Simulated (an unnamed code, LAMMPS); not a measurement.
# Glassy 68SiO2-14MgO-11ZnO-7BaO (mol %) (75 atoms): a short ab initio trajectory, part 2 of 3

How do the atoms of glassy 68SiO2-14MgO-11ZnO-7BaO (mol %) (75 atoms) move, and what local order do they keep?

unnamed code; Kohn-Sham DFT, PBE, PAW (set soft_2), plane waves.

The cell: 19 Si, 4 Mg, 3 Zn, 2 Ba and 47 O. The quench rate of 25 K/ps is orders of magnitude faster than experiment. The starting topology of bonds comes from the classical model. The Brillouin zone is sampled at Γ only, in a cell whose shortest periodic width is 10 Å. The levels lack spin–orbit coupling.

So far: Starting point; The classical run that made the cell; Dynamics at 400 K.

### 3. Dynamics at 400 K (continued)

Rows from the run:

| time (fs) | T (K) | potential (meV/atom) | conserved (meV/atom) |
| --- | --- | --- | --- |
| 0.0 | 400 | 0.0 | 0.00 |
| 23.0 | 417 | -2.1 | -0.03 |
| 46.0 | 358 | 5.3 | 0.00 |
| 69.0 | 365 | 4.4 | -0.02 |
| 92.0 | 390 | 1.2 | -0.05 |
| 115.0 | 368 | 4.1 | 0.00 |
| 138.0 | 342 | 7.4 | -0.01 |
| 161.0 | 363 | 4.7 | -0.01 |
| 185.0 | 352 | 6.1 | -0.01 |
| 208.0 | 395 | 0.6 | -0.03 |
| 231.0 | 398 | 0.2 | -0.02 |
| 254.0 | 381 | 2.4 | -0.01 |
| 277.0 | 419 | -2.4 | -0.02 |
| 300.0 | 409 | -1.2 | -0.04 |
| 323.0 | 372 | 3.6 | -0.01 |
| 346.0 | 396 | 0.4 | -0.04 |

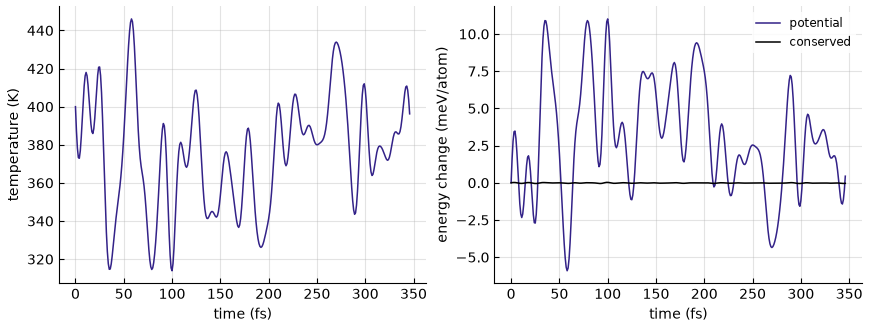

Temperature and energies against time.

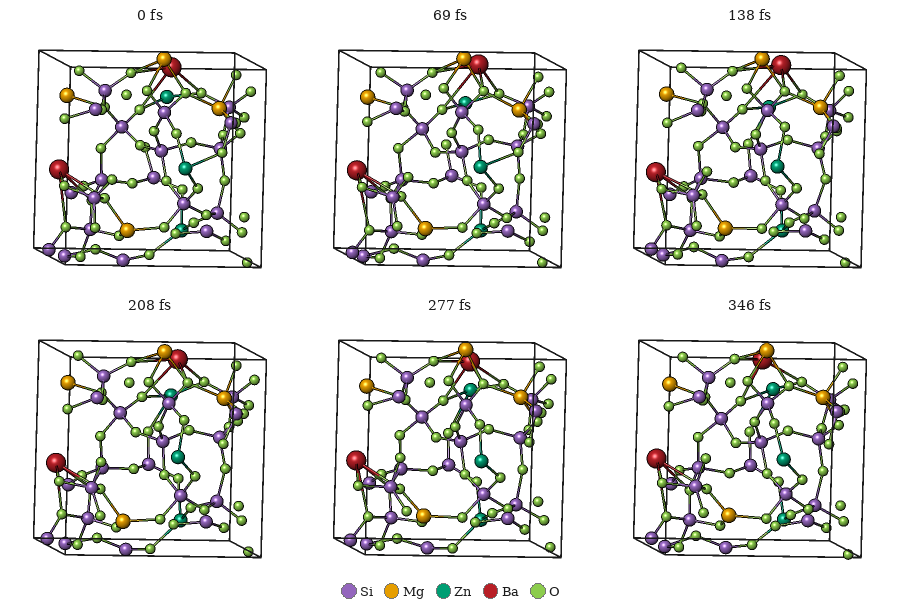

6 frames of the run. Bonds to atoms that aren't drawn are left out.

Mean square displacement from the first frame to the last: Si 0.031 Å², Mg 0.044 Å², Zn 0.077 Å², Ba 0.15 Å², O 0.070 Å².

Table of mean square displacement by time lag:

| time lag (fs) | Ba (Å²) | Mg (Å²) | O (Å²) | Si (Å²) | Zn (Å²) |
| --- | --- | --- | --- | --- | --- |
| 1.0 | 1.7e-5 | 3.2e-5 | 5.4e-5 | 3.4e-5 | 1.6e-5 |
| 22.0 | 0.00811 | 0.0126 | 0.0169 | 0.00956 | 0.00751 |
| 44.0 | 0.0306 | 0.0289 | 0.0352 | 0.0154 | 0.0271 |
| 65.0 | 0.0624 | 0.0377 | 0.0446 | 0.0209 | 0.0531 |
| 87.0 | 0.103 | 0.0458 | 0.0564 | 0.0260 | 0.0830 |
| 108.0 | 0.143 | 0.0483 | 0.0656 | 0.0291 | 0.109 |
| 130.0 | 0.183 | 0.0540 | 0.0737 | 0.0324 | 0.128 |
| 151.0 | 0.216 | 0.0596 | 0.0804 | 0.0348 | 0.136 |
| 173.0 | 0.242 | 0.0537 | 0.0838 | 0.0349 | 0.132 |

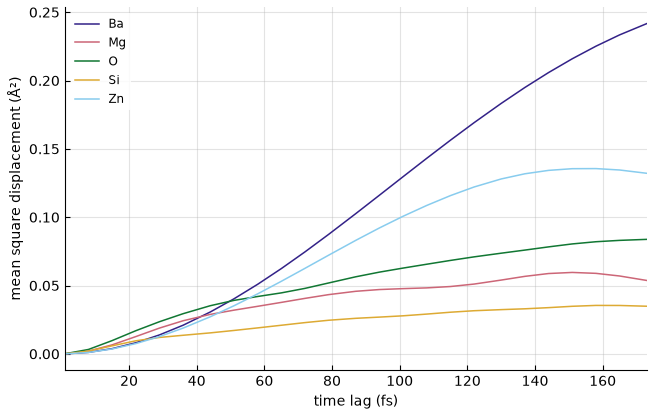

Mean square displacement against time lag.

Over the second half of 346 fs the temperature averages 382 K with swings of 24 K r.m.s. The conserved energy stays within 0.077 meV/atom, peak to peak. From first frame to last Ba has the largest mean square displacement, 0.15 Å² at the end; the farthest move is 0.67 Å. Over this window the atoms only vibrate about their places. The run spans 0.35 ps, too short for its means to be equilibrium values.

### 4. Local order late in the run

The g(r) is a mean over the second half; what follows it is taken at the last frame.

Density 3.15 g/cm³, 13.04 Å³ an atom.

Mean of 14 frames. g(r), total and by pair (bins of 0.2 Å):

| r (Å) | total | O-O | O-Si | O-Mg | O-Zn | O-Ba | Si-Si |
| --- | --- | --- | --- | --- | --- | --- | --- |
| 1.50 | 0.61 | 0.00 | 1.94 | 0.00 | 0.00 | 0.00 | 0.00 |
| 1.70 | 3.28 | 0.00 | 10.23 | 0.14 | 0.25 | 0.00 | 0.00 |
| 1.90 | 0.44 | 0.00 | 0.12 | 3.90 | 2.90 | 0.00 | 0.00 |
| 2.10 | 0.46 | 0.00 | 0.00 | 4.21 | 3.54 | 0.00 | 0.00 |
| 2.30 | 0.16 | 0.12 | 0.00 | 0.76 | 1.23 | 0.00 | 0.00 |
| 2.50 | 0.74 | 1.68 | 0.05 | 0.05 | 0.78 | 0.68 | 0.00 |
| 2.70 | 1.51 | 3.52 | 0.09 | 0.06 | 0.42 | 1.58 | 0.00 |
| 2.90 | 0.90 | 1.41 | 0.10 | 0.38 | 0.35 | 3.04 | 1.14 |
| 3.10 | 0.98 | 0.91 | 0.26 | 0.75 | 0.40 | 1.49 | 4.00 |
| 3.30 | 0.96 | 0.92 | 0.73 | 0.68 | 0.42 | 0.89 | 1.56 |
| 3.50 | 0.91 | 0.77 | 1.21 | 0.82 | 0.80 | 0.77 | 0.08 |
| 3.70 | 1.04 | 0.81 | 1.48 | 0.84 | 0.90 | 0.89 | 0.34 |
| 3.90 | 1.06 | 0.61 | 1.66 | 1.09 | 1.04 | 0.61 | 0.87 |
| 4.10 | 1.15 | 0.68 | 1.77 | 1.46 | 1.58 | 0.65 | 1.05 |
| 4.30 | 1.16 | 0.76 | 1.61 | 1.48 | 1.34 | 1.60 | 1.29 |
| 4.50 | 0.97 | 0.75 | 0.97 | 1.71 | 1.31 | 1.26 | 1.17 |
| 4.70 | 0.94 | 1.02 | 0.74 | 1.01 | 1.02 | 0.99 | 1.06 |
| 4.90 | 1.06 | 1.40 | 0.71 | 0.85 | 1.16 | 0.92 | 1.11 |

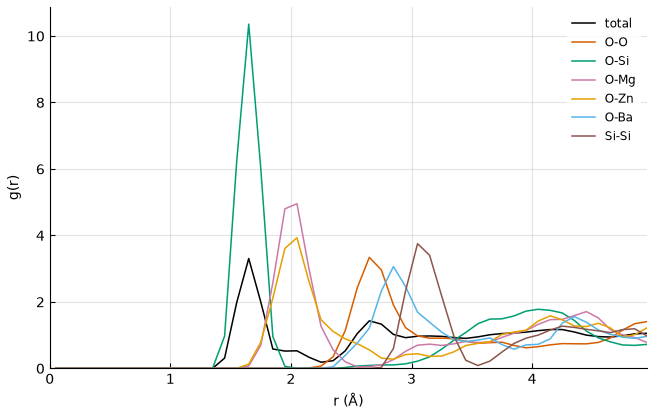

Pair distribution functions, lightly smoothed.

Bonds by pair of elements; cutoffs follow the first minimum of g(r), held within bounds set by covalent radii, and pairs that aren't listed don't count as bonded:

| pair A-B | cutoff (Å) | bonds | mean length (Å) | spread (Å) | shortest (Å) | B about A | A about B |
| --- | --- | --- | --- | --- | --- | --- | --- |
| O-Si | 2.16 | 77 | 1.65 | 0.051 | 1.57 | 1.64 | 4.05 |
| O-Mg | 2.58 | 18 | 2.04 | 0.157 | 1.78 | 0.383 | 4.5 |
| O-Zn | 2.5 | 14 | 2.13 | 0.223 | 1.79 | 0.298 | 4.67 |
| O-Ba | 3.43 | 16 | 2.93 | 0.264 | 2.45 | 0.34 | 8 |

The cutoffs for O-Zn and O-Ba fall short of the minimum of g(r), so counts run low and odd coordinations can be artefacts.

How many atoms have how many bonded neighbours:

| element | mean | 2 | 3 | 4 | 5 | 7 | 9 |
| --- | --- | --- | --- | --- | --- | --- | --- |
| Ba | 8 | 0 | 0 | 0 | 0 | 1 | 1 |
| Mg | 4.5 | 0 | 0 | 2 | 2 | 0 | 0 |
| O | 2.66 | 21 | 21 | 5 | 0 | 0 | 0 |
| Si | 4.05 | 0 | 0 | 18 | 1 | 0 | 0 |
| Zn | 4.67 | 0 | 0 | 1 | 2 | 0 | 0 |

Bond angles, per cent of each kind in bins of 5°:

| angle (°) | O-Si-O | O-Mg-O | Si-O-Si | O-Zn-O | Ba-O-Si |
| --- | --- | --- | --- | --- | --- |
| 60–65 | 0.0 | 0.0 | 0.0 | 3.9 | 0.0 |
| 65–70 | 0.0 | 0.0 | 0.0 | 7.7 | 0.0 |
| 70–75 | 0.0 | 3.1 | 0.0 | 3.9 | 0.0 |
| 75–80 | 0.0 | 6.2 | 0.0 | 3.9 | 0.0 |
| 80–85 | 0.8 | 6.2 | 0.0 | 7.7 | 4.8 |
| 85–90 | 2.5 | 9.4 | 0.0 | 7.7 | 0.0 |
| 90–95 | 0.8 | 12.5 | 0.0 | 7.7 | 14.3 |
| 95–100 | 5.9 | 6.2 | 0.0 | 7.7 | 4.8 |
| 100–105 | 17.8 | 12.5 | 0.0 | 3.9 | 9.5 |
| 105–110 | 29.7 | 9.4 | 0.0 | 0.0 | 23.8 |
| 110–115 | 19.5 | 6.2 | 0.0 | 7.7 | 9.5 |
| 115–120 | 13.6 | 3.1 | 0.0 | 0.0 | 19.0 |
| 120–125 | 6.8 | 6.2 | 6.7 | 15.4 | 0.0 |
| 125–130 | 0.8 | 0.0 | 6.7 | 0.0 | 4.8 |
| 130–135 | 0.8 | 3.1 | 20.0 | 11.5 | 0.0 |
| 135–140 | 0.0 | 3.1 | 6.7 | 3.9 | 0.0 |
| 140–145 | 0.0 | 3.1 | 30.0 | 3.9 | 9.5 |
| 145–150 | 0.0 | 0.0 | 6.7 | 0.0 | 0.0 |
| 150–155 | 0.0 | 3.1 | 10.0 | 0.0 | 0.0 |
| 155–160 | 0.0 | 3.1 | 6.7 | 3.9 | 0.0 |
| 160–165 | 0.0 | 0.0 | 0.0 | 0.0 | 0.0 |
| 165–170 | 0.8 | 3.1 | 6.7 | 0.0 | 0.0 |

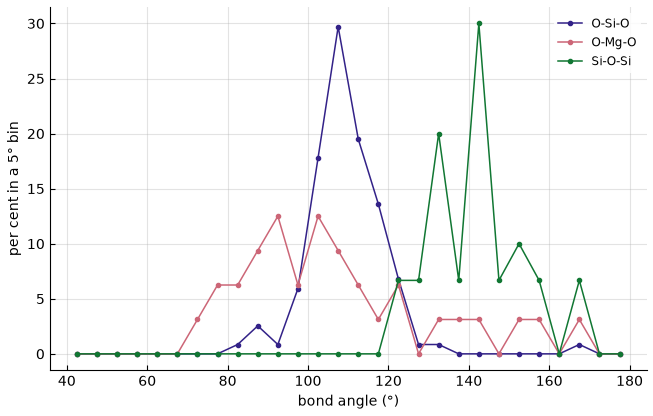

Distributions of the most common bond angles.

Bond angles (no mean is given where the spread exceeds 20°):

| angle | count | mean (°) | spread (°) |
| --- | --- | --- | --- |
| O-Si-O | 118 | 109 | 9.8 |
| O-Mg-O | 32 | - | - |
| Si-O-Si | 30 | 142 | 11.6 |
| O-Zn-O | 26 | - | - |
| Ba-O-Si | 21 | 110 | 14.4 |

Oxygen atoms by the number of network formers (Si, P, Ge, B, Al, As, Ga) bound to them:

| network formers bound to O | O atoms | per cent |
| --- | --- | --- |
| 0 | 0 | 0 |
| 1 | 17 | 36.2 |
| 2 | 30 | 63.8 |

Network units: each former by its oxygen neighbours and how many of them bridge to another former:

| former | O neighbours | bridging O | atoms |
| --- | --- | --- | --- |
| Si | 4 | 1 | 1 |
| Si | 4 | 2 | 1 |
| Si | 4 | 3 | 12 |
| Si | 4 | 4 | 4 |
| Si | 5 | 5 | 1 |

Bond length by coordination (bonds to H left out):

| element | coordination | atoms | mean bond length (Å) |
| --- | --- | --- | --- |
| Ba | 7 | 1 | 2.82 |
| Ba | 9 | 1 | 3.01 |
| Mg | 4 | 2 | 1.94 |
| Mg | 5 | 2 | 2.12 |
| O | 2 | 21 | 1.67 |
| O | 3 | 21 | 2.00 |
| O | 4 | 5 | 2.20 |
| Si | 4 | 18 | 1.65 |
| Si | 5 | 1 | 1.74 |
| Zn | 4 | 1 | 1.99 |
| Zn | 5 | 2 | 2.18 |

Rings of the network by King's shortest-path rule, up to 12 atoms, one path for each pair of neighbours; H, halogens, alkali and alkaline-earth atoms are left out, and the last column divides by all other atoms, bonded or not:

| ring size (atoms) | rings | per network atom |
| --- | --- | --- |
| 4 | 3 | 0.043 |
| 6 | 2 | 0.029 |
| 8 | 7 | 0.101 |
| 10 | 12 | 0.174 |
| 12 | 14 | 0.203 |

First main peaks of g(r), for some of the pairs, lie near 2.7 Å (O-O), 1.6 Å (O-Si), 2.0 Å (O-Mg), 2.0 Å (O-Zn), 2.8 Å (O-Ba) and 3.1 Å (Si-Si). The O-Si-O angle averages 109° with a spread of 10°. Counting bonds to Si alone, not to Zn, 64 % of the oxygens join two of these atoms and 36 % one. The commonest Si unit has 4 oxygens, 3 of them shared with other formers (12 of 19 atoms). Rings of 12 atoms are the most common (37 % of those counted); sizes run from 4 to 12, where the search stops.

The run (unnamed code, dynamics of 346 steps, PBE, Ba2Mg4Zn3Si19O47, 75 atoms, k-mesh 1×1×1, cutoff 420 eV) took 26 min on 4 threads of Arm Neoverse V2, shared host.

[end of part 2 of 3]

[Hosts, paths, dates, database ids (printed as entryN), source tags and the programs' standing remarks are cut or masked in the printed files.]
